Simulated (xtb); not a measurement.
Energy and gradient calculation of C2H7BrGeO

C2H7BrGeO, multiplicity 3, SMILES [GeH3][O]CCBr, computed with GFN2-xTB (xtb 6.7.1).

The geometry is that of the parent species in another charge or spin state. The geometry comes from this level: GFN2-xTB.

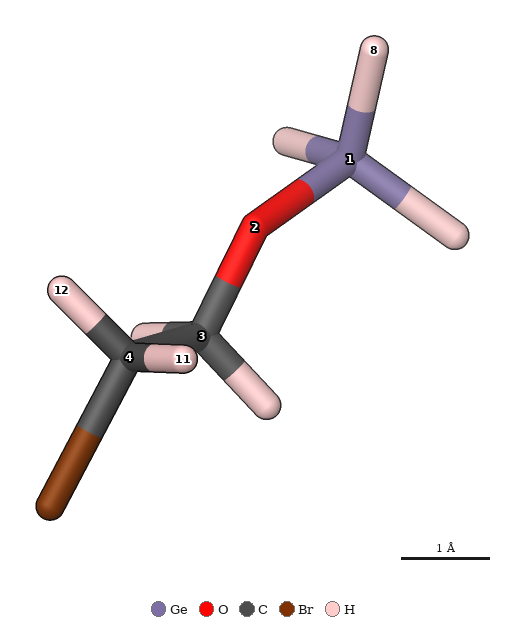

**Figure 1.** The structure as given in the input (stick view, seen at a tilt; atoms are numbered from 1 in the order of the input). Sticks mark near contacts. Bond lengths as drawn: Br–C 1.94 Å, C–C 1.52 Å, C–H 1.09 to 1.10 Å, C–O 1.41 Å, Ge–H 1.49 to 1.50 Å and Ge–O 1.75 Å.

Key numbers

| quantity | value |
| --- | --- |
| outcome | converged |
| electrons treated | 32 |
| total energy | −17.735074 hartree |
| dispersion energy | −0.007294 hartree |
| basis functions | 39 |
| largest force | 5.850 eV/Å |
| dipole moment | 4.83 D |
| hardware | 1 thread of Intel Xeon (Sapphire Rapids), 192 GiB of memory available, shared host |
| peak memory | 0.068 GiB |

The input (struc.tmol)
```
$coord
     -2.530475561703     -1.053900259704      3.187174287271  ge
     -1.110913296884      0.511926807161      0.631470881805  o
      1.029541689957     -0.300919988085     -0.713144844911  c
      1.540334661444      1.656439434541     -2.749173566106  c
      4.483337436152      0.700691549750     -4.700353584304  br
     -0.650859471844     -1.307539300151      5.300946341233  h
     -3.395346517160     -3.626535611247      2.349761052405  h
     -4.622534662492      0.742567880672      3.710666218315  h
      0.703374960847     -2.154854699911     -1.585480218561  h
      2.677741918595     -0.462831722443      0.536531041304  h
     -0.047583303818      1.795636660881     -4.051421633108  h
      1.923344352383      3.499319248537     -1.916957078082  h
$end
```

Launch command:
```bash
xtb --gfn 2 --grad -c 0 -u 2 -- struc.tmol > struc.out 2> xtb.err
```

The program's output
```
* xtb version 6.7.1
   ID    Z sym.   atoms
    1   32 ge     1
    2    8 o      2
    3    6 c      3, 4
    4   35 br     5
    5    1 h      6-12

           -------------------------------------------------
          |                Calculation Setup                |
           -------------------------------------------------

          program call               : xtb --gfn 2 --grad -c 0 -u 2 -- struc.tmol
          coordinate file            : struc.tmol
          omp threads                :                     1

           -------------------------------------------------
          |                 G F N 2 - x T B                 |
           -------------------------------------------------

      * Hamiltonian:
        H0-scaling (s, p, d)           1.850000    2.230000    2.230000
        zeta-weighting                 0.500000
      * Dispersion:
        s8                             2.700000
        a1                             0.520000
        a2                             5.000000
        s9                             5.000000
      * Repulsion:
        kExp                           1.500000    1.000000
        rExp                           1.000000
      * Coulomb:
        alpha                          2.000000
        third order                    shell-resolved
        anisotropic                    true
        a3                             3.000000
        a5                             4.000000
        cn-shift                       1.200000
        cn-exp                         4.000000
        max-rad                        5.000000

          ...................................................
          :                      SETUP                      :
          :.................................................:
          :  # basis functions                  39          :
          :  # atomic orbitals                  37          :
          :  # shells                           19          :
          :  # electrons                        32          :
          :  max. iterations                   250          :
          :  Hamiltonian                  GFN2-xTB          :
          :  restarted?                      false          :
          :  GBSA solvation                  false          :
          :  PC potential                    false          :
          :  electronic temp.          300.0000000     K    :
          :  accuracy                    1.0000000          :
          :  -> integral cutoff          0.2500000E+02      :
          :  -> integral neglect         0.1000000E-07      :
          :  -> SCF convergence          0.1000000E-05 Eh   :
          :  -> wf. convergence          0.1000000E-03 e    :
          :  Broyden damping             0.4000000          :
          :  net charge                          0          :
          :  unpaired electrons                  2          :
          ...................................................

 iter      E             dE          RMSdq      gap      omega  full diag
   1    -17.3310009 -0.173310E+02  0.739E+00    0.68       0.0  T
   2    -17.0062354  0.324766E+00  0.954E+00    5.89       1.0  T
   3    -17.6421889 -0.635953E+00  0.570E+00    2.97       1.0  T
   4    -17.7391609 -0.969720E-01  0.679E+00    1.93       1.0  T
   5    -17.7298187  0.934224E-02  0.627E+00    2.36       1.0  T
   6    -17.8112991 -0.814805E-01  0.293E+00    2.06       1.0  T
   7    -17.8328150 -0.215158E-01  0.157E+00    1.70       1.0  T
   8    -17.8377885 -0.497354E-02  0.145E+00    1.63       1.0  T
   9    -17.8383454 -0.556873E-03  0.141E+00    1.62       1.0  T
  10    -17.8496161 -0.112708E-01  0.804E-01    1.86       1.0  T
  11    -17.7198131  0.129803E+00  0.351E+00    2.11       1.0  T
  12    -17.7218659 -0.205278E-02  0.349E+00    2.10       1.0  T
  13    -17.7111951  0.106708E-01  0.368E+00    2.14       1.0  T
  14    -17.7022066  0.898845E-02  0.384E+00    2.24       1.0  T
  15    -17.8461726 -0.143966E+00  0.870E-01    1.74       1.0  T
  16    -17.8234280  0.227446E-01  0.204E+00    0.96       1.0  T
  17    -17.8227122  0.715737E-03  0.209E+00    0.91       1.0  T
  18    -17.8271748 -0.446257E-02  0.192E+00    0.98       1.0  T
  19    -17.8382525 -0.110777E-01  0.137E+00    1.24       1.0  T
  20    -17.8477028 -0.945032E-02  0.700E-01    1.55       1.0  T
  21    -17.8459626  0.174020E-02  0.829E-01    1.51       1.0  T
  22    -17.8480530 -0.209045E-02  0.619E-01    1.60       1.0  T
  23    -17.8503455 -0.229245E-02  0.331E-01    1.70       1.0  T
  24    -17.8502323  0.113204E-03  0.350E-01    1.72       1.0  T
  25    -17.8513186 -0.108631E-02  0.115E-01    1.77       1.0  T
  26    -17.8510999  0.218723E-03  0.193E-01    1.77       1.0  T
  27    -17.8512812 -0.181376E-03  0.132E-01    1.78       1.0  T
  28    -17.8513343 -0.530942E-04  0.107E-01    1.80       1.0  T
  29    -17.8514312 -0.969050E-04  0.177E-02    1.82       1.6  T
  30    -17.8514311  0.155900E-06  0.171E-02    1.82       1.7  T
  31    -17.8514277  0.338348E-05  0.233E-02    1.82       1.2  T
  32    -17.8514336 -0.587855E-05  0.362E-03    1.81       8.0  T
  33    -17.8514336 -0.664755E-07  0.215E-03    1.81      13.4  T
  34    -17.8514337 -0.256501E-07  0.973E-04    1.81      29.7  T
  35    -17.8514337 -0.907936E-08  0.112E-04    1.81     256.9  T

   *** convergence criteria satisfied after 35 iterations ***

         #    Occupation            Energy/Eh            Energy/eV
      -------------------------------------------------------------
         1        2.0000           -0.8540693             -23.2404
       ...           ...                  ...                  ...
        11        2.0000           -0.4680789             -12.7371
        12        2.0000           -0.4672446             -12.7144
        13        2.0000           -0.4548557             -12.3773
        14        1.9986           -0.4389328             -11.9440
        15        1.6182           -0.4331667             -11.7871
        16        1.3832           -0.4322568             -11.7623
        17        1.0000           -0.2230639              -6.0699 (HOMO)
        18                         -0.1565123              -4.2589 (LUMO)
        19                         -0.1289756              -3.5096
        20                         -0.1243907              -3.3848
        21                         -0.0379924              -1.0338
        22                         -0.0054318              -0.1478
       ...                                ...                  ...
        37                          1.0299310              28.0259
      -------------------------------------------------------------
                  HL-Gap            0.0665516 Eh            1.8110 eV
             Fermi-level           -0.3112485 Eh           -8.4695 eV

 transition dipole moment (au) for excitation:          16          17
     X       Y       Z
  -0.1881  -0.1642  -0.2038  total (au/Debye):    0.322   0.819
 dE (eV)             :    5.692
 oscillator strength :  0.20485E-01

 SCC (total)                   0 d,  0 h,  0 min,  0.017 sec
 SCC setup                      ...        0 min,  0.000 sec (  0.487%)
 Dispersion                     ...        0 min,  0.000 sec (  0.427%)
 classical contributions        ...        0 min,  0.000 sec (  0.101%)
 integral evaluation            ...        0 min,  0.001 sec (  6.752%)
 iterations                     ...        0 min,  0.012 sec ( 70.687%)
 molecular gradient             ...        0 min,  0.002 sec ( 13.403%)
 printout                       ...        0 min,  0.001 sec (  8.072%)

         :::::::::::::::::::::::::::::::::::::::::::::::::::::
         ::                     SUMMARY                     ::
         :::::::::::::::::::::::::::::::::::::::::::::::::::::
         :: total energy             -17.735074424698 Eh    ::
         :: gradient norm              0.148833568693 Eh/a0 ::
         :: HOMO-LUMO gap              1.810962102539 eV    ::
         ::.................................................::
         :: SCC energy               -17.851435477918 Eh    ::
         :: -> isotropic ES            0.016998150450 Eh    ::
         :: -> anisotropic ES         -0.003001816105 Eh    ::
         :: -> anisotropic XC         -0.015881887194 Eh    ::
         :: -> dispersion             -0.007294172119 Eh    ::
         :: repulsion energy           0.116361053220 Eh    ::
         :: add. restraining           0.000000000000 Eh    ::
         :: total charge               0.000000000008 e     ::
         :::::::::::::::::::::::::::::::::::::::::::::::::::::

           -------------------------------------------------
          |                Property Printout                |
           -------------------------------------------------

    * Orbital Energies and Occupations

         #    Occupation            Energy/Eh            Energy/eV
      -------------------------------------------------------------
         1        2.0000           -0.8540693             -23.2404
       ...           ...                  ...                  ...
         5        2.0000           -0.6026362             -16.3986
         6        2.0000           -0.5645746             -15.3629
         7        2.0000           -0.5553274             -15.1112
         8        2.0000           -0.5329317             -14.5018
         9        2.0000           -0.5005364             -13.6203
        10        2.0000           -0.4883108             -13.2876
        11        2.0000           -0.4680789             -12.7371
        12        2.0000           -0.4672446             -12.7144
        13        2.0000           -0.4548557             -12.3773
        14        1.9986           -0.4389328             -11.9440
        15        1.6182           -0.4331667             -11.7871
        16        1.3832           -0.4322568             -11.7623
        17        1.0000           -0.2230639              -6.0699 (HOMO)
        18                         -0.1565123              -4.2589 (LUMO)
        19                         -0.1289756              -3.5096
        20                         -0.1243907              -3.3848
        21                         -0.0379924              -1.0338
        22                         -0.0054318              -0.1478
        23                          0.0026310               0.0716
        24                          0.0057232               0.1557
        25                          0.0072716               0.1979
        26                          0.0294880               0.8024
        27                          0.0334094               0.9091
        28                          0.0954254               2.5967
       ...                                ...                  ...
        37                          1.0299310              28.0259
      -------------------------------------------------------------
                  HL-Gap            0.0665516 Eh            1.8110 eV
             Fermi-level           -0.3112485 Eh           -8.4695 eV

     #   Z          covCN         q      C6AA      α(0)
     1  32 ge       3.645     0.198   168.032    23.288
     2   8 o        1.632    -0.338    19.706     5.992
     3   6 c        3.804     0.114    18.709     6.158
     4   6 c        3.742    -0.078    22.062     6.701
     5  35 br       0.999    -0.093   187.558    22.082
     6   1 h        0.937    -0.000     3.061     2.735
     7   1 h        0.937    -0.001     3.070     2.740
     8   1 h        0.941     0.014     2.823     2.627
     9   1 h        0.924     0.036     2.498     2.472
    10   1 h        0.924     0.036     2.498     2.472
    11   1 h        0.926     0.056     2.252     2.347
    12   1 h        0.926     0.056     2.249     2.345

 Mol. C6AA /au·bohr⁶  :       2624.979405
 Mol. C8AA /au·bohr⁸  :     115414.905377
 Mol. α(0) /au        :         81.957439

Wiberg/Mayer (AO) data.
largest (>0.10) Wiberg bond orders for each atom

 ---------------------------------------------------------------------------
     #   Z sym  total        # sym  WBO       # sym  WBO       # sym  WBO
 ---------------------------------------------------------------------------
     1  32 ge   3.632 --     2 o    1.105     8 h    0.839     7 h    0.826
                             6 h    0.826
     2   8 o    2.278 --     1 ge   1.105     3 c    0.973
     3   6 c    3.910 --     4 c    0.997     2 o    0.973    10 h    0.947
                             9 h    0.947
     4   6 c    3.741 --     3 c    0.997    11 h    0.931    12 h    0.931
                             5 br   0.827
     5  35 br   0.981 --     4 c    0.827
     6   1 h    0.988 --     1 ge   0.826
     7   1 h    0.988 --     1 ge   0.826
     8   1 h    0.999 --     1 ge   0.839
     9   1 h    0.981 --     3 c    0.947
    10   1 h    0.981 --     3 c    0.947
    11   1 h    0.965 --     4 c    0.931
    12   1 h    0.965 --     4 c    0.931
 ---------------------------------------------------------------------------

Topologies differ in total number of bonds
Writing topology from bond orders to xtbtopo.mol

molecular dipole:
                 x           y           z       tot (Debye)
 q only:       -0.378      -0.396       0.664
   full:       -1.338      -0.134       1.342       4.830
molecular quadrupole (traceless):
                xx          xy          yy          xz          yz          zz
 q only:       -1.112       0.609       0.727       0.647      -1.056       0.384
  q+dip:       -8.263       1.205      11.666      17.259      -1.291      -3.404
   full:       -7.516       1.281      10.359      15.311      -1.337      -2.844

           -------------------------------------------------
          | TOTAL ENERGY              -17.735074424698 Eh   |
          | GRADIENT NORM               0.148833568693 Eh/α |
          | HOMO-LUMO GAP               1.810962102539 eV   |
           -------------------------------------------------

------------------------------------------------------------------------
------------------------------------------------------------------------
 total:
 *  cpu-time:     0 d,  0 h,  0 min,  0.028 sec
 * ratio c/w:     1.000 speedup
 SCF:
 *  cpu-time:     0 d,  0 h,  0 min,  0.017 sec
 * ratio c/w:     1.000 speedup
```

Standard error
```
normal termination of xtb
```

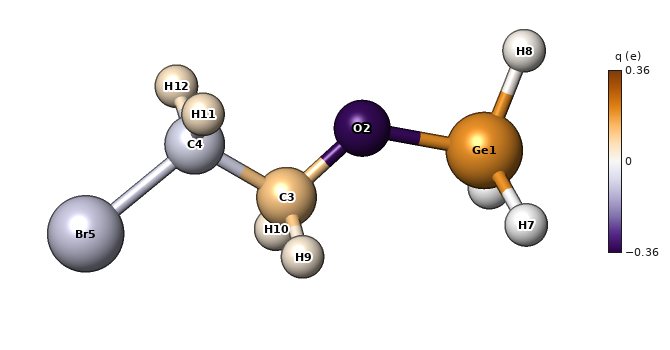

**Figure 2.** Mulliken charges, as the colour of each atom (ball-and-stick view, seen at a tilt; atoms are numbered from 1 in the order of the input). By element: Ge +0.20, O −0.34, C −0.08 to +0.11, Br −0.09 and H 0.00 to +0.06 e.
